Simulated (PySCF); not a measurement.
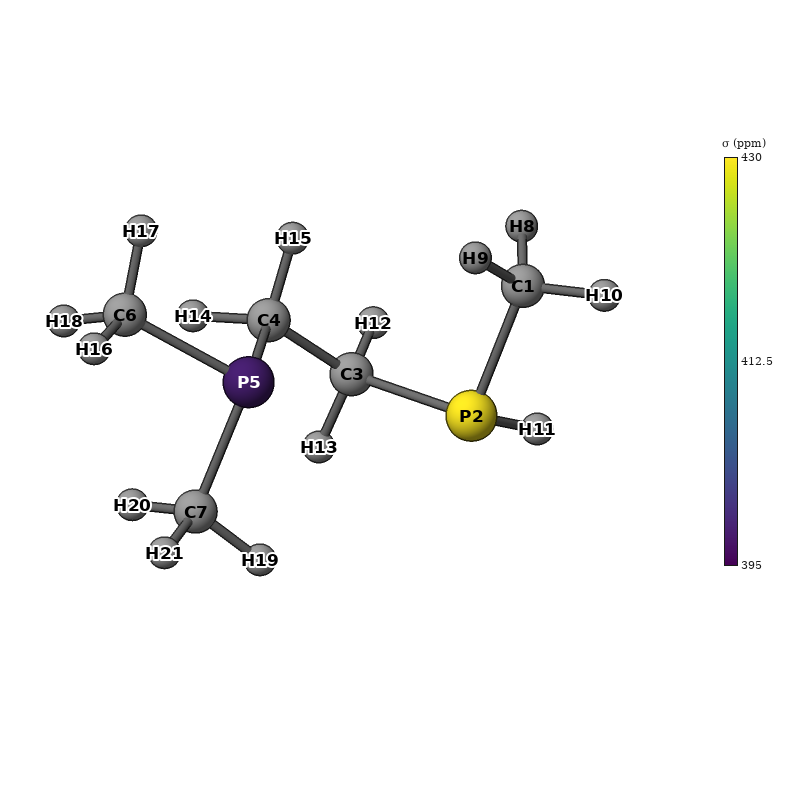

Atoms are coloured by their isotropic NMR shieldings (P only, the others grey). Computed geometry: PBE0-D3(BJ)/def2-SVP optimisation. No frequency run is at hand to confirm it as a minimum. Properties computed with GIAO PBE0/pcSseg-1 NMR shielding, non-relativistic, IEF-PCM water (PySCF 2.14.0).

Give the isotropic NMR shieldings of the P atoms atom by atom.

```
atom  σ (ppm)
  P2    429.8
  P5    398.0
```

Timing: the PBE0/pcSseg-1 NMR shielding run behind this (21 atoms in its input) took 31 s on one thread of Arm Neoverse V2, with a peak memory of 1.1 GiB. The host was shared with other jobs, which can slow a run.
